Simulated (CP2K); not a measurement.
**CH7BSi2 (SMILES CB1[SiH2][SiH2]1): BLYP-D3(BJ)/DZVP-MOLOPT-SR-GTH (core potential)**

What is the energy change on altering one bond length of CH7BSi2 at BLYP-D3(BJ)/DZVP-MOLOPT-SR-GTH (core potential)? 

The calculation is run with CP2K 2026.2.

1 further run of the same task is left out (set aside as unsound or not needed).

### 1 The structure to begin with

CH7BSi2 has 11 atoms, charge 0, and is taken as a singlet. SMILES: `CB1[SiH2][SiH2]1`. The coordinates come from a PBE0-D4/def2-TZVP relaxation.

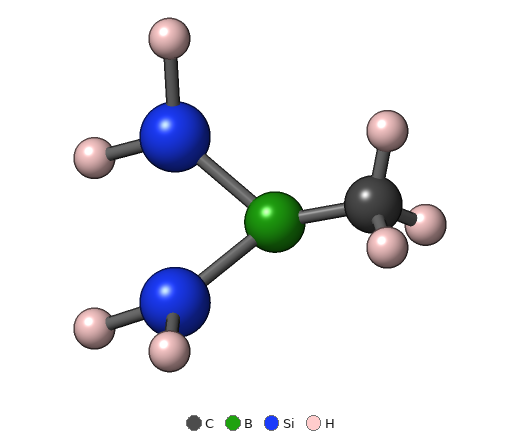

The structure, seen from a chosen angle (carbon dark grey, boron green, silicon blue, hydrogen pink).

### 2 A single-point energy at BLYP-D3(BJ)/DZVP-MOLOPT-SR-GTH (core potential)

molecule.xyz

```xyz
11

C     -0.263900     1.793500     0.099500
B     -0.450600     0.243000    -0.016600
Si     0.018800    -1.148600     1.199400
Si     0.210300    -0.982900    -1.318800
H      0.165600     2.121800     1.048800
H     -1.271300     2.229100     0.051100
H      0.301000     2.238000    -0.723000
H     -0.479200    -2.541300     1.107000
H      0.876900    -0.975400     2.403900
H      1.239000    -0.662800    -2.346600
H     -0.281200    -2.371200    -1.484200
```

molecule.inp

```
&GLOBAL
  PROJECT molecule
  RUN_TYPE ENERGY
  PRINT_LEVEL MEDIUM
&END GLOBAL

&FORCE_EVAL
  METHOD QUICKSTEP
  &DFT
    BASIS_SET_FILE_NAME BASIS_MOLOPT
    POTENTIAL_FILE_NAME GTH_POTENTIALS
    CHARGE 0
    MULTIPLICITY 1
    &QS
      METHOD GPW
      EPS_DEFAULT 1.0E-10
    &END QS
    &MGRID
      CUTOFF 400
      REL_CUTOFF 50
      NGRIDS 4
    &END MGRID
    &POISSON
      PERIODIC NONE
      POISSON_SOLVER MULTIPOLE
    &END POISSON
    &SCF
      SCF_GUESS ATOMIC
      EPS_SCF 1.0E-06
      MAX_SCF 100
      ADDED_MOS 10
      &DIAGONALIZATION
        ALGORITHM STANDARD
      &END DIAGONALIZATION
      &MIXING
        METHOD BROYDEN_MIXING
        ALPHA 0.3
        NBUFFER 8
      &END MIXING
    &END SCF
    &XC
      &XC_FUNCTIONAL BLYP
      &END XC_FUNCTIONAL
      &VDW_POTENTIAL
        POTENTIAL_TYPE PAIR_POTENTIAL
        &PAIR_POTENTIAL
          TYPE DFTD3(BJ)
          PARAMETER_FILE_NAME dftd3.dat
          REFERENCE_FUNCTIONAL BLYP
          R_CUTOFF 15
        &END PAIR_POTENTIAL
      &END VDW_POTENTIAL
    &END XC
    &PRINT
      &MOMENTS
        PERIODIC F
        REFERENCE COM
        MAX_MOMENT 1
      &END MOMENTS
      &MO ON
        ENERGIES T
        OCCUPATION_NUMBERS T
        NDIGITS 6
        &EACH
          QS_SCF 0
        &END EACH
        ADD_LAST NUMERIC
      &END MO
      &HIRSHFELD OFF
      &END HIRSHFELD
    &END PRINT
  &END DFT
  &SUBSYS
    &CELL
      ABC [angstrom] 9.5 11.8 11.8
      PERIODIC NONE
    &END CELL
    &TOPOLOGY
      COORD_FILE_NAME molecule.xyz
      COORD_FILE_FORMAT XYZ
      &CENTER_COORDINATES
      &END CENTER_COORDINATES
    &END TOPOLOGY
    &KIND C
      BASIS_SET DZVP-MOLOPT-SR-GTH-q4
      POTENTIAL GTH-BLYP-q4
    &END KIND
    &KIND B
      BASIS_SET DZVP-MOLOPT-SR-GTH-q3
      POTENTIAL GTH-BLYP-q3
    &END KIND
    &KIND Si
      BASIS_SET DZVP-MOLOPT-SR-GTH-q4
      POTENTIAL GTH-BLYP-q4
    &END KIND
    &KIND H
      BASIS_SET DZVP-MOLOPT-SR-GTH-q1
      POTENTIAL GTH-BLYP-q1
    &END KIND
  &END SUBSYS
&END FORCE_EVAL
```

Started as:

```
OMP_NUM_THREADS=1 cp2k.psmp -i molecule.inp > molecule.out 2>&1
```

The log of the run:

```text
CP2K| version string:                                       CP2K version 2026.2
[...]
 GLOBAL| Method name                                                        CP2K
[...]
 GLOBAL| Run type                                                         ENERGY
[...]
 DFT| Spin restricted Kohn-Sham (RKS) calculation                            RKS
 DFT| Multiplicity                                                             1
[...]
 DFT| Charge                                                                   0
[...]
 FUNCTIONAL| BECKE88:
 FUNCTIONAL| LYP:
[...]
 QS| Method:                                                                 GPW
[...]
 QS| Density cutoff [a.u.]:                                                200.0
[...]
 QS| Relative density cutoff [a.u.]:                                        25.0
[...]
                             - Atoms:                                         11
[...]
                             - Spherical basis functions:                     87
[...]
 Number of electrons:                                                         22
[...]
     1 NoMix/Diag. 0.30E+00    2.2     1.16119317       -19.3242574378 -1.93E+01
[...]
    19 Broy./Diag. 0.30E+00    3.7     0.00000093       -20.3273776603 -3.65E-06
  *** SCF run converged in    19 steps ***
[...]
  Overlap energy of the core charge distribution:               0.00000107168168
  Self energy of the core charge distribution:                -49.72713882060482
  Core Hamiltonian energy:                                     14.03427756749308
  Hartree energy:                                              22.90956008709246
  Exchange-correlation energy:                                 -7.52417567890066
  Dispersion energy:                                           -0.01990188709188
  Total energy:                                               -20.32737766033015
[...]
                     Mulliken Population Analysis
 #  Atom  Element  Kind  Atomic population                           Net charge
       1     C        1          4.315388                             -0.315388
       2     B        2          2.833970                              0.166030
       3     Si       3          4.083397                             -0.083397
       4     Si       3          4.083754                             -0.083754
       5     H        4          0.939747                              0.060253
       6     H        4          0.933479                              0.066521
       7     H        4          0.939794                              0.060206
       8     H        4          0.964744                              0.035256
       9     H        4          0.970517                              0.029483
      10     H        4          0.970456                              0.029544
      11     H        4          0.964754                              0.035246
 # Total charge                             22.000000                  0.000000
[...]
  Dipole moment [Debye]
    X=  0.5353698E-02 Y=  0.1465153E+00 Z=  0.1168290E-01  Total=      0.1470779
 ENERGY| Total FORCE_EVAL ( QS ) energy [hartree]            -20.327377660330146
[...]
```

Run time: 66 s. Hardware: 1 thread of Arm Neoverse N1, shared host; peak memory 1.8 GiB.

### 3 The distorted shape

run.inp

```
&GLOBAL
  PROJECT run
  RUN_TYPE ENERGY
  PRINT_LEVEL MEDIUM
&END GLOBAL

&FORCE_EVAL
  METHOD QS
  &DFT
    BASIS_SET_FILE_NAME BASIS_MOLOPT
    POTENTIAL_FILE_NAME GTH_POTENTIALS
    CHARGE 0
    MULTIPLICITY 1
    &QS
      METHOD GPW
      EPS_DEFAULT 1.0E-10
    &END QS
    # real-space grids
    &MGRID
      CUTOFF 400
      REL_CUTOFF 50
      NGRIDS 4
    &END MGRID
    # no periodic images
    &POISSON
      PERIODIC NONE
      POISSON_SOLVER MULTIPOLE
    &END POISSON
    # self-consistent field
    &SCF
      SCF_GUESS ATOMIC
      EPS_SCF 1.0E-06
      MAX_SCF 30
      &OT ON
        MINIMIZER DIIS
        PRECONDITIONER FULL_ALL
      &END OT
      &OUTER_SCF
        EPS_SCF 1.0E-06
        MAX_SCF 8
      &END OUTER_SCF
    &END SCF
    # functional
    &XC
      &XC_FUNCTIONAL BLYP
      &END XC_FUNCTIONAL
      &VDW_POTENTIAL
        POTENTIAL_TYPE PAIR_POTENTIAL
        &PAIR_POTENTIAL
          TYPE DFTD3(BJ)
          PARAMETER_FILE_NAME dftd3.dat
          REFERENCE_FUNCTIONAL BLYP
          R_CUTOFF 15
        &END PAIR_POTENTIAL
      &END VDW_POTENTIAL
    &END XC
    &PRINT
      &MOMENTS
        PERIODIC F
        REFERENCE COM
        MAX_MOMENT 1
      &END MOMENTS
      &MO_CUBES
        NLUMO 3
        NHOMO -1
        WRITE_CUBE F
      &END MO_CUBES
      &HIRSHFELD OFF
      &END HIRSHFELD
    &END PRINT
  &END DFT
  # atoms, cell and kinds
  &SUBSYS
    &CELL
      ABC [angstrom] 9.8 11.8 12.7
      PERIODIC NONE
    &END CELL
    &COORD
      C     -0.950368     1.654942    -0.864084
      B     -1.137068     0.104442    -0.980184
      Si    -0.667668    -1.287158     0.235816
      Si    -0.476168    -1.121458    -2.282384
      H     -0.520868     1.983242     0.085216
      H     -1.957768     2.090542    -0.912484
      H     -0.385468     2.099442    -1.686584
      H     -1.165668    -2.679858     0.143416
      H      0.876900    -0.975400     2.403900
      H      0.552532    -0.801358    -3.310184
      H     -0.967668    -2.509758    -2.447784
    &END COORD
    &TOPOLOGY
      &CENTER_COORDINATES
      &END CENTER_COORDINATES
    &END TOPOLOGY
    &KIND C
      BASIS_SET DZVP-MOLOPT-SR-GTH-q4
      POTENTIAL GTH-BLYP-q4
    &END KIND
    &KIND B
      BASIS_SET DZVP-MOLOPT-SR-GTH-q3
      POTENTIAL GTH-BLYP-q3
    &END KIND
    &KIND Si
      BASIS_SET DZVP-MOLOPT-SR-GTH-q4
      POTENTIAL GTH-BLYP-q4
    &END KIND
    &KIND H
      BASIS_SET DZVP-MOLOPT-SR-GTH-q1
      POTENTIAL GTH-BLYP-q1
    &END KIND
  &END SUBSYS
&END FORCE_EVAL
```

Started as:

```
OMP_NUM_THREADS=1 cp2k.psmp -i run.inp > run.out 2>&1
```

The log of the run:

```text
CP2K| version string:                                       CP2K version 2026.2
[...]
 GLOBAL| Method name                                                        CP2K
[...]
 GLOBAL| Run type                                                         ENERGY
[...]
 DFT| Spin restricted Kohn-Sham (RKS) calculation                            RKS
 DFT| Multiplicity                                                             1
[...]
 DFT| Charge                                                                   0
[...]
 FUNCTIONAL| BECKE88:
 FUNCTIONAL| LYP:
[...]
 QS| Method:                                                                 GPW
[...]
 QS| Density cutoff [a.u.]:                                                200.0
[...]
 QS| Relative density cutoff [a.u.]:                                        25.0
[...]
                             - Atoms:                                         11
[...]
                             - Spherical basis functions:                     87
[...]
 Number of electrons:                                                         22
[...]
     1 OT DIIS     0.15E+00    2.5     0.20512107       -18.1038768792 -1.81E+01
[...]
    15 OT DIIS     0.15E+00    2.7     0.00000070       -20.2026318405 -1.30E-10
  *** SCF run converged in    15 steps ***
[...]
  Overlap energy of the core charge distribution:               0.00000106340785
  Self energy of the core charge distribution:                -49.72713882060482
  Core Hamiltonian energy:                                     13.91590679789621
  Hartree energy:                                              23.04768725297096
  Exchange-correlation energy:                                 -7.41779242313641
  Dispersion energy:                                           -0.02129571105299
  Total energy:                                               -20.20263184051920
[...]
                     Mulliken Population Analysis
 #  Atom  Element  Kind  Atomic population                           Net charge
       1     C        1          4.311601                             -0.311601
       2     B        2          2.824601                              0.175399
       3     Si       3          4.248109                             -0.248109
       4     Si       3          4.057704                             -0.057704
       5     H        4          0.937755                              0.062245
       6     H        4          0.932758                              0.067242
       7     H        4          0.939277                              0.060723
       8     H        4          0.952309                              0.047691
       9     H        4          0.864353                              0.135647
      10     H        4          0.968394                              0.031606
      11     H        4          0.963140                              0.036860
 # Total charge                             22.000000                 -0.000000
[...]
  Dipole moment [Debye]
    X= -0.3990588E-01 Y=  0.2768873E+00 Z= -0.4420526E+00  Total=      0.5231344
[...]
 HOMO - LUMO gap [eV] :    2.315266
 ENERGY| Total FORCE_EVAL ( QS ) energy [hartree]            -20.202631840519196
[...]
```

Wall time 2.1 min (1 thread of Arm Neoverse N1, shared host); peak memory 1.1 GiB.

### 4 Results

At BLYP-D3(BJ)/DZVP-MOLOPT-SR-GTH (core potential):

| quantity | value |
| --- | --- |
| first shape: total energy | -20.32738 Eh |
| first shape: dipole moment | 0.15 D |
| first shape: HOMO energy | -5.29 eV |
| first shape: LUMO energy | -1.96 eV |
| first shape: HOMO–LUMO gap | 3.33 eV |
| first shape: dispersion energy | -52.25 kJ/mol |
| distorted shape: total energy | -20.20263 Eh |
| distorted shape: dipole moment | 0.52 D |
| distorted shape: HOMO energy | -5.26 eV |
| distorted shape: LUMO energy | -2.95 eV |
| distorted shape: HOMO–LUMO gap | 2.32 eV |
| distorted shape: dispersion energy | -55.91 kJ/mol |
| energy change with the Si3–H9 bond stretched from 1.489 to 2.680 Å | 3.395 eV |

**Reading.** One bond (distorted shape) is far stretched, which a spin-restricted single reference describes badly; a broken-symmetry solution may lie lower. With the Si3–H9 bond stretched from 1.489 to 2.680 Å the energy rises by 3.39 eV (328 kJ/mol). The first shape isn't relaxed at this level, so the change isn't measured from a minimum. A restricted reference can't describe the breaking bond well at this length.
